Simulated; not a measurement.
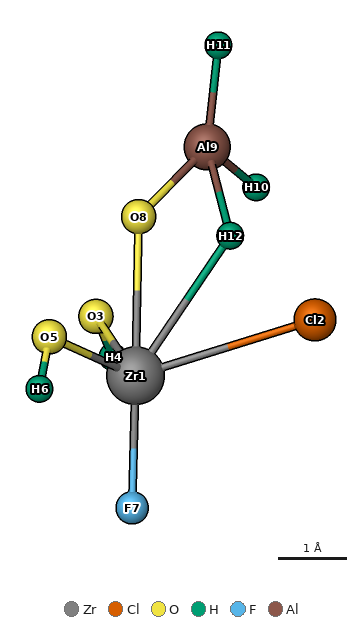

*The structure as given in the input (ball-and-stick view, seen at an oblique angle; atoms are numbered from 1 in the order of the input). Sticks mark near contacts.*

Bond lengths as drawn: Al–H 1.56 to 1.91 Å, Al–O 1.78 Å, Cl–Zr 2.87 Å, F–Zr 1.98 Å, H–O 1.01 Å, H–Zr 2.55 Å and O–Zr 2.07 to 2.37 Å.

# Geometry relaxation, with input and output: AlZrH5ClO3F (part 1 of 2)

- system: AlZrH5ClO3F
- method: RKS PBE/def2-SVP

The input holds or restrains some coordinates. It belongs to a series of runs on one base structure; here: pulled along the bonds that form and break, towards end A. Figures and captions count atoms from 1; the log counts them from 0 in places.

The program's output
```
The last accepted step is kept in [file] (removed where the run ends without a failure and the disk answers)
Engine: dft, aarch64-unknown-linux-gnu
Functional definition: PBE
  parameter kappa = 0.804
  parameter beta = 0.06672455060314922
  exchange = pbe_x(kappa = kappa, mu = beta*pi^2/3)
  correlation = pbe_c(beta = beta)
1533 factors; their error is unknown
mean field evaluation 1: about -29292.5089 eV, gradient 1.1e2 eV
mean field evaluation 2: about -28737.4196 eV, gradient 4.1e2 eV
mean field evaluation 4: about -29310.0040 eV, gradient 5.5e1 eV
mean field evaluation 8: about -29315.4150 eV, gradient 1.6e0 eV
mean field evaluation 16: about -29315.3628 eV, gradient 5.1e-3 eV
mean field -29315.36278591 eV, -1077.3197117156 hartree, gradient 6.7e-5 eV, S^2 0.000000; 0 other end points of the search recorded, 0 dependent functions left out
the calculation of the forces begins
reference -29315.36287266 eV, -1077.3197149036 hartree; 40, 40 occupied and 108, 108 virtual orbitals, 1533 factors
relax step   1: F+E_penalty+E_count = -29315.36278591 eV  Δ(F+E_penalty+E_count) = +0.000e0 eV  max|allowed force component| = 3.699e0 eV/Å  E_restraint = 25.55651680 eV  max|allowed force component, restraints' pulls added| = 2.433e1 eV/Å  Δτ_max = 0.0000 Å  (33 SCF iters, accepted)
  distance Zr 0 - O 7 = 2.3699 Å
  distance H 11 - Cl 1 = 1.7963 Å
  distance Zr 0 - Cl 1 = 2.8700 Å
  distance H 11 - O 7 = 1.4254 Å
these checks for a lower state are left out or cut short: starts, cluster_reference, orbital_swaps, neighbouring_geometries, increment
1533 factors; their error is unknown
mean field -29315.61299152 eV, -1077.3289066021 hartree, gradient 1.7e-5 eV, S^2 0.000000; 0 other end points of the search recorded, 0 dependent functions left out
[... from here on the field's lines of each further geometry are left out, up to the last ...]
relax step   2: F+E_penalty+E_count = -29315.61299152 eV  Δ(F+E_penalty+E_count) = -2.502e-1 eV  max|allowed force component| = 4.561e0 eV/Å  E_restraint = 11.26296256 eV  max|allowed force component, restraints' pulls added| = 1.530e1 eV/Å  Δτ_max = 0.1949 Å  (38 SCF iters, accepted)
relax step   3: F+E_penalty+E_count = -29315.92635169 eV  Δ(F+E_penalty+E_count) = -3.134e-1 eV  max|allowed force component| = 5.582e0 eV/Å  E_restraint = 3.37888648 eV  max|allowed force component, restraints' pulls added| = 7.835e0 eV/Å  Δτ_max = 0.1948 Å  (37 SCF iters, accepted)
relax step   4: F+E_penalty+E_count = -29316.70772468 eV  Δ(F+E_penalty+E_count) = -7.814e-1 eV  max|allowed force component| = 3.439e0 eV/Å  E_restraint = 0.46765377 eV  max|allowed force component, restraints' pulls added| = 3.754e0 eV/Å  Δτ_max = 0.1949 Å  (37 SCF iters, accepted)
relax step   5: F+E_penalty+E_count = -29317.36429819 eV  Δ(F+E_penalty+E_count) = -6.566e-1 eV  max|allowed force component| = 1.183e0 eV/Å  E_restraint = 0.02740214 eV  max|allowed force component, restraints' pulls added| = 1.500e0 eV/Å  Δτ_max = 0.1949 Å  (37 SCF iters, accepted)
relax step   6: F+E_penalty+E_count = -29317.58105039 eV  Δ(F+E_penalty+E_count) = -2.168e-1 eV  max|allowed force component| = 8.021e-1 eV/Å  E_restraint = 0.01685368 eV  max|allowed force component, restraints' pulls added| = 9.551e-1 eV/Å  Δτ_max = 0.2000 Å  (37 SCF iters, accepted)
relax step   7: F+E_penalty+E_count = -29317.78616678 eV  Δ(F+E_penalty+E_count) = -2.051e-1 eV  max|allowed force component| = 8.159e-1 eV/Å  E_restraint = 0.01758799 eV  max|allowed force component, restraints' pulls added| = 8.644e-1 eV/Å  Δτ_max = 0.1945 Å  (36 SCF iters, accepted)
relax step   8: F+E_penalty+E_count = -29317.88682640 eV  Δ(F+E_penalty+E_count) = -1.007e-1 eV  max|allowed force component| = 7.808e-1 eV/Å  E_restraint = 0.01473749 eV  max|allowed force component, restraints' pulls added| = 5.069e-1 eV/Å  Δτ_max = 0.1999 Å  (32 SCF iters, accepted)
relax step   9: F+E_penalty+E_count = -29317.94437323 eV  Δ(F+E_penalty+E_count) = -5.755e-2 eV  max|allowed force component| = 8.198e-1 eV/Å  E_restraint = 0.01593796 eV  max|allowed force component, restraints' pulls added| = 3.825e-1 eV/Å  Δτ_max = 0.2000 Å  (31 SCF iters, accepted)
relax step  10: F+E_penalty+E_count = -29317.99133376 eV  Δ(F+E_penalty+E_count) = -4.696e-2 eV  max|allowed force component| = 8.041e-1 eV/Å  E_restraint = 0.01574668 eV  max|allowed force component, restraints' pulls added| = 2.312e-1 eV/Å  Δτ_max = 0.1950 Å  (30 SCF iters, accepted)
relax step  11: F+E_penalty+E_count = -29318.04225823 eV  Δ(F+E_penalty+E_count) = -5.092e-2 eV  max|allowed force component| = 8.864e-1 eV/Å  E_restraint = 0.01919619 eV  max|allowed force component, restraints' pulls added| = 2.330e-1 eV/Å  Δτ_max = 0.1952 Å  (30 SCF iters, accepted)
relax step  12: F+E_penalty+E_count = -29318.09053192 eV  Δ(F+E_penalty+E_count) = -4.827e-2 eV  max|allowed force component| = 8.515e-1 eV/Å  E_restraint = 0.01822493 eV  max|allowed force component, restraints' pulls added| = 3.069e-1 eV/Å  Δτ_max = 0.1950 Å  (30 SCF iters, accepted)
relax step  13: F+E_penalty+E_count = -29318.16113545 eV  Δ(F+E_penalty+E_count) = -7.060e-2 eV  max|allowed force component| = 9.605e-1 eV/Å  E_restraint = 0.01816145 eV  max|allowed force component, restraints' pulls added| = 2.865e-1 eV/Å  Δτ_max = 0.1954 Å  (31 SCF iters, accepted)
relax step  14: F+E_penalty+E_count = -29318.24044338 eV  Δ(F+E_penalty+E_count) = -7.931e-2 eV  max|allowed force component| = 1.012e0 eV/Å  E_restraint = 0.01986296 eV  max|allowed force component, restraints' pulls added| = 3.382e-1 eV/Å  Δτ_max = 0.1949 Å  (32 SCF iters, accepted)
relax step  15: F+E_penalty+E_count = -29318.35691502 eV  Δ(F+E_penalty+E_count) = -1.165e-1 eV  max|allowed force component| = 1.110e0 eV/Å  E_restraint = 0.02053220 eV  max|allowed force component, restraints' pulls added| = 4.790e-1 eV/Å  Δτ_max = 0.1970 Å  (31 SCF iters, accepted)
relax step  16: F+E_penalty+E_count = -29318.52260075 eV  Δ(F+E_penalty+E_count) = -1.657e-1 eV  max|allowed force component| = 1.236e0 eV/Å  E_restraint = 0.02483936 eV  max|allowed force component, restraints' pulls added| = 6.449e-1 eV/Å  Δτ_max = 0.1968 Å  (33 SCF iters, accepted)
relax step  17: F+E_penalty+E_count = -29318.68952257 eV  Δ(F+E_penalty+E_count) = -1.669e-1 eV  max|allowed force component| = 1.446e0 eV/Å  E_restraint = 0.03253868 eV  max|allowed force component, restraints' pulls added| = 2.651e-1 eV/Å  Δτ_max = 0.1951 Å  (33 SCF iters, accepted)
relax step  18: F+E_penalty+E_count = -29318.76025280 eV  Δ(F+E_penalty+E_count) = -7.073e-2 eV  max|allowed force component| = 1.583e0 eV/Å  E_restraint = 0.04242251 eV  max|allowed force component, restraints' pulls added| = 2.643e-1 eV/Å  Δτ_max = 0.1948 Å  (36 SCF iters, accepted)
relax step  19: F+E_penalty+E_count = -29318.76438691 eV  Δ(F+E_penalty+E_count) = -4.134e-3 eV  max|allowed force component| = 1.474e0 eV/Å  E_restraint = 0.03954572 eV  max|allowed force component, restraints' pulls added| = 3.698e-1 eV/Å  Δτ_max = 0.1705 Å  (32 SCF iters, accepted)
relax step  20: F+E_penalty+E_count = -29318.78646878 eV  Δ(F+E_penalty+E_count) = -2.208e-2 eV  max|allowed force component| = 1.508e0 eV/Å  E_restraint = 0.03809076 eV  max|allowed force component, restraints' pulls added| = 5.659e-1 eV/Å  Δτ_max = 0.1320 Å  (31 SCF iters, accepted)
relax step  21: F+E_penalty+E_count = -29318.78614100 eV  Δ(F+E_penalty+E_count) = +3.278e-4 eV  max|allowed force component| = 1.769e0 eV/Å  E_restraint = 0.04351846 eV  max|allowed force component, restraints' pulls added| = 2.517e-1 eV/Å  Δτ_max = 0.1298 Å  (31 SCF iters, rejected (line search))
relax step  22: F+E_penalty+E_count = -29318.79754576 eV  Δ(F+E_penalty+E_count) = -1.108e-2 eV  max|allowed force component| = 1.569e0 eV/Å  E_restraint = 0.03959567 eV  max|allowed force component, restraints' pulls added| = 2.004e-1 eV/Å  Δτ_max = 0.0643 Å  (31 SCF iters, accepted)
relax step  23: F+E_penalty+E_count = -29318.79556278 eV  Δ(F+E_penalty+E_count) = +1.983e-3 eV  max|allowed force component| = 1.718e0 eV/Å  E_restraint = 0.03833920 eV  max|allowed force component, restraints' pulls added| = 2.355e-1 eV/Å  Δτ_max = 0.0641 Å  (31 SCF iters, rejected (line search))
the calculation of the forces begins
reference -29318.80016115 eV, -1077.4460329259 hartree; 40, 40 occupied and 108, 108 virtual orbitals, 1533 factors
relax step  24: F+E_penalty+E_count = -29318.80007468 eV  Δ(F+E_penalty+E_count) = -2.529e-3 eV  max|allowed force component| = 1.603e0 eV/Å  E_restraint = 0.03959787 eV  max|allowed force component, restraints' pulls added| = 2.814e-2 eV/Å  Δτ_max = 0.0310 Å  (31 SCF iters, accepted)
  distance Zr 0 - O 7 = 3.2434 Å
  distance H 11 - Cl 1 = 2.5764 Å
  distance Zr 0 - Cl 1 = 2.4812 Å
  distance H 11 - O 7 = 0.9904 Å
1533 factors; their error is unknown
mean field evaluation 192: about -29300.3229 eV, gradient 1.0e2 eV
```

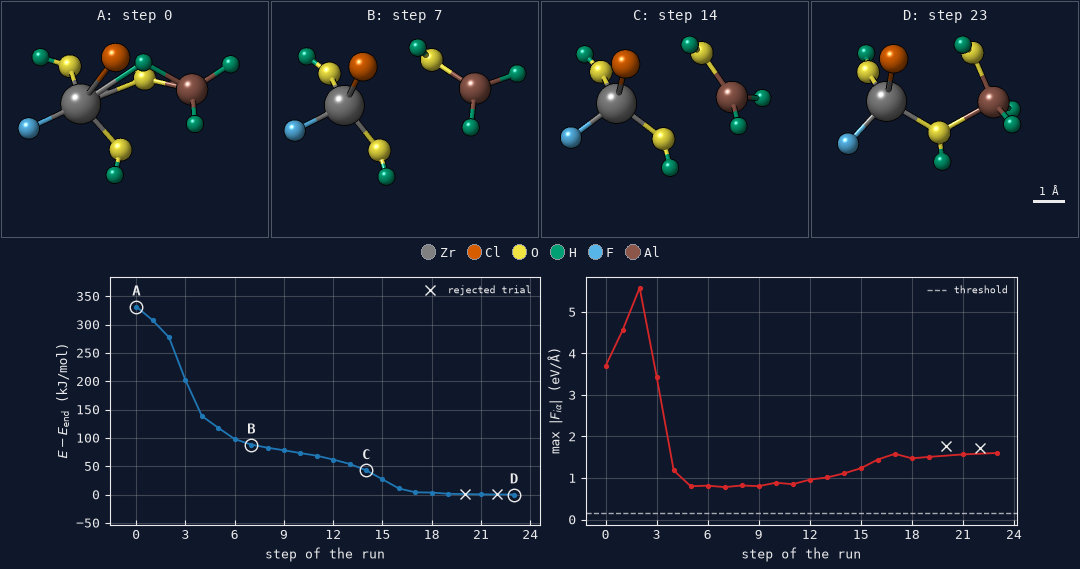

*Frames of the restrained relaxation (ball-and-stick view, seen at a tilt) above the curves, on which the letters mark them (the first geometry is step 0 here and step 1 in the log).*

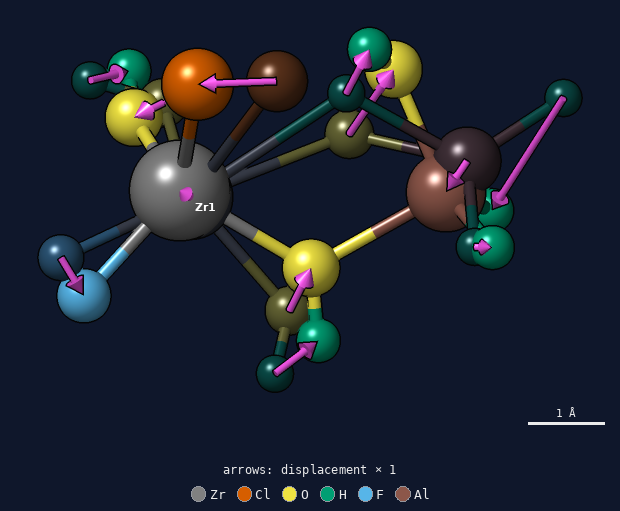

*Start (faint) and end (solid) with the displacements as pink arrows, at true length (ball-and-stick view, seen at a tilt). The two geometries are laid on each other by the best rigid fit.*

The atom that moves furthest after the best rigid fit is H11 (2.13 Å). Largest moves by element: H 2.13 Å, O 1.36 Å, Cl 1.05 Å, F 0.61 Å, Al 0.52 Å, Zr 0.22 Å. Among the contacts that change: O3–Al9 3.134 → 2.045 Å, Zr1–O8 2.370 → 3.243 Å, Zr1–H12 2.546 → 3.250 Å, Al9–H12 1.905 → 2.408 Å. New bonds form: O3–Al9 (3.13 → 2.04 Å), O8–H12 (1.43 → 0.99 Å). Bonds break: Zr1–O8 (2.37 → 3.24 Å). Among the angles that change: Zr1–O5–H6 109.5° → 163.7°, Zr1–O3–H4 109.5° → 126.9°, O8–Al9–H11 120.0° → 113.0°. After 23 geometry steps the energy has fallen by 331.6 kJ/mol. The largest force component goes from 3.7 to 1.6 eV/Å. The line search rejected the trial steps at points 20, 22 (counted from 0) and went back. (Atoms are counted from 1 in the order of the input.)

```
mean field -29318.80007468 eV, -1077.4460297482 hartree, gradient 1.6e-5 eV, S^2 0.000000; 1 other end points of the search recorded, 0 dependent functions left out
the calculation of the forces begins
reference -29318.80016115 eV, -1077.4460329259 hartree; 40, 40 occupied and 108, 108 virtual orbitals, 1533 factors
Total energy: -29318.80016115 eV, -1077.4460329259 hartree
Atom 0 at    -0.140026    -0.118845     0.075233 Å, force    -0.024654     0.357697     1.602888 eV/Å
Atom 1 at    -0.885717    -0.490954     2.412304 Å, force     0.222688     0.011773    -1.122245 eV/Å
Atom 2 at     1.871703     0.215497     0.041213 Å, force    -0.001234    -0.019963    -0.028143 eV/Å
Atom 3 at     2.533228    -0.236508    -0.520113 Å, force    -0.003349     0.013587     0.017526 eV/Å
Atom 4 at    -1.134875     1.214895    -0.832307 Å, force    -0.006443     0.003334    -0.011311 eV/Å
Atom 5 at    -1.523544     2.059142    -1.108587 Å, force     0.004815     0.006685     0.001575 eV/Å
Atom 6 at    -0.326775    -1.718110    -0.938081 Å, force    -0.002200     0.003047     0.003108 eV/Å
Atom 7 at     1.148693     2.078463     2.082864 Å, force    -0.574045    -0.876848    -0.081359 eV/Å
Atom 8 at     2.685509     1.508538     1.400489 Å, force    -0.003224    -0.014633     0.007228 eV/Å
Atom 9 at     3.556180     0.464635     2.265746 Å, force     0.001264     0.010737    -0.001920 eV/Å
Atom 10 at     3.377451     2.583633     0.433573 Å, force     0.000418     0.008324    -0.004906 eV/Å
Atom 11 at     0.697173     1.512214     2.758365 Å, force     0.385965     0.496260    -0.382439 eV/Å
Dipole moment:    -0.406003    -0.183937    -0.776136 e Å
```

Trajectory as extended XYZ (Å, eV, eV/Å), 24 frames, from step=1 to step=24
```
12
Properties=species:S:1:pos:R:3:forces:R:3 step=1 energy=-29315.36279
Zr    0.0000    0.0000    0.0000    1.5210   2.8614  -0.3370
Cl    0.0000    0.0000    2.8700    0.2432   0.2923  -1.5418
O     1.9520    0.0000   -0.6893   -1.5783  -2.2944   0.1734
H     2.2684   -0.9521   -0.8060   -0.2290   1.0847  -0.1400
O    -0.9750    1.6891   -0.6893   -0.6709  -2.7025   0.3165
H    -1.9328    1.4584   -0.9117    1.0661   0.4136   0.0951
F    -0.9326   -1.6157   -0.6593    0.6215   1.0315   0.5340
O     1.2429    1.8744    0.7473   -0.8891  -1.4620   3.6988
Al    2.6974    1.7930    1.7702    0.4564   0.2145  -0.8897
H     3.4151    0.4269    1.9983    0.2131  -0.4945   0.0821
H     3.2545    3.0879    2.4385    0.0624   0.4844   0.1512
H     0.8691    1.3107    2.0020   -0.8165   0.5710  -2.1424
12
Properties=species:S:1:pos:R:3:forces:R:3 step=2 energy=-29315.61299
Zr   -0.0709   -0.1017    0.0303    2.6531   4.5609   0.2872
Cl   -0.0705   -0.1070    2.8293    0.1020   0.0618  -1.9413
O     1.9230   -0.0187   -0.6824   -2.2526  -1.7358   0.6472
H     2.2684   -0.9472   -0.8086   -0.0998   0.7134  -0.1024
O    -0.9741    1.6547   -0.6817   -0.2064  -2.9571   0.6478
H    -1.9276    1.4617   -0.9123    0.6994   0.3406   0.0307
F    -0.9374   -1.6241   -0.6608   -0.2978  -0.5040  -0.1439
O     1.2992    2.0028    0.8601   -2.3823  -2.2593   3.0700
Al    2.7332    1.7969    1.7800    1.8586   0.2646  -0.0303
H     3.4181    0.4198    1.9993    0.2448  -0.5727   0.0674
H     3.2575    3.0946    2.4421    0.3138   0.5648   0.2960
H     0.9401    1.4409    1.8755   -0.6327   1.5227  -2.8284
12
Properties=species:S:1:pos:R:3:forces:R:3 step=3 energy=-29315.92635
Zr   -0.1270   -0.1859    0.0660    3.2790   5.5823   0.6235
Cl   -0.1369   -0.2144    2.7490    0.0392  -0.0165  -1.9439
O     1.8774   -0.0411   -0.6653   -2.4284  -1.3518   0.8837
H     2.2678   -0.9401   -0.8097   -0.0436   0.4456  -0.0675
O    -0.9711    1.6020   -0.6659    0.0628  -2.9047   0.8412
H    -1.9213    1.4659   -0.9127    0.4152   0.2455  -0.0153
F    -0.9523   -1.6487   -0.6708   -0.9878  -1.7020  -0.7326
O     1.3485    2.1216    0.9647   -2.2997  -1.2049   0.4964
Al    2.7803    1.8025    1.7879    2.7280   0.2072   0.3822
H     3.4232    0.4083    2.0002    0.2469  -0.6149   0.0552
H     3.2681    3.1052    2.4499    0.5810   0.6004   0.4247
H     1.0025    1.5972    1.7775   -1.5925   0.7137  -0.9477
12
Properties=species:S:1:pos:R:3:forces:R:3 step=4 energy=-29316.70773
Zr   -0.1455   -0.2166    0.0630    2.1642   3.4386   0.3582
Cl   -0.1874   -0.3099    2.6130    0.0552   0.0662  -1.3666
O     1.7833   -0.0891   -0.6255   -1.4502  -1.1130   0.5377
H     2.2621   -0.9359   -0.8098   -0.1717   0.5031   0.0511
O    -0.9676    1.4959   -0.6313   -0.3271  -1.8474   0.4207
H    -1.9153    1.4663   -0.9155    0.5065   0.1755   0.0845
F    -0.9851   -1.7019   -0.6902   -0.5772  -0.9762  -0.3891
O     1.4058    2.2894    1.0456   -1.2459  -0.6415  -0.4652
Al    2.8582    1.8231    1.7958    1.8190   0.2706   0.2981
H     3.4345    0.3832    2.0008    0.1596  -0.4132  -0.0276
H     3.3194    3.1323    2.4769    0.8207   0.4524   0.4419
H     0.9966    1.7358    1.7480   -1.7532   0.0850   0.0563
12
Properties=species:S:1:pos:R:3:forces:R:3 step=5 energy=-29317.36430
Zr   -0.1362   -0.2254   -0.0080    0.3966   0.7489   1.1832
Cl   -0.2002   -0.3636    2.4812    0.0590   0.1261  -0.8301
O     1.7046   -0.1623   -0.6145    0.5120  -0.8851  -0.2876
H     2.2540   -0.9625   -0.8042   -0.2093   0.5786   0.1022
O    -0.9935    1.3878   -0.6291   -1.0592  -0.1020  -0.3694
H    -1.9379    1.4566   -0.9178    0.6507   0.1348   0.1749
F    -1.0196   -1.7544   -0.7069   -0.1916  -0.3517  -0.1578
O     1.4152    2.3990    1.1192   -0.2986  -0.9942   0.3540
Al    2.9179    1.8758    1.8429    0.5057   0.4705   0.1016
H     3.4533    0.3812    1.9900    0.0137  -0.0209  -0.0894
H     3.5005    3.1693    2.5385    0.5682   0.0234   0.1247
H     0.9011    1.8710    1.7795   -0.9472   0.2717  -0.3065
12
Properties=species:S:1:pos:R:3:forces:R:3 step=6 energy=-29317.58105
Zr   -0.1485   -0.1856   -0.0222    0.4265   0.2769   0.7722
Cl   -0.2538   -0.3895    2.4647    0.0712   0.2096  -0.8021
O     1.6703   -0.2169   -0.7039    0.2145  -0.6549  -0.0699
H     2.2675   -0.9954   -0.7956   -0.2261   0.4866   0.0191
O    -1.0747    1.3447   -0.7531   -0.6918  -0.0469  -0.1316
H    -2.0261    1.4455   -0.9835    0.4932   0.0943   0.0772
F    -1.0260   -1.7421   -0.6927   -0.0582  -0.0952   0.0125
O     1.4665    2.3457    1.2416   -0.7125  -0.7595   0.5810
Al    2.9674    1.9351    2.0273    0.4473  -0.1561  -0.6655
H     3.5117    0.4168    1.9419   -0.0059   0.2274   0.2544
H     3.6473    3.2598    2.4979    0.5194   0.1802   0.3508
H     0.8574    1.8543    1.8482   -0.4777   0.2377  -0.3983
```

Timing: the PBE/def2-SVP relaxation behind this (12 atoms in its input) took 69 s of wall time on 4 threads of Arm Neoverse V1, with a peak memory of 0.23 GiB. Launch command: `dft run input.yaml --threads 4 --pin off --max-ram 5120MiB --backend cpu --events-out ev --progress --plain --runs-dir out`. The host was shared, so the time is rough. The program was a development build.
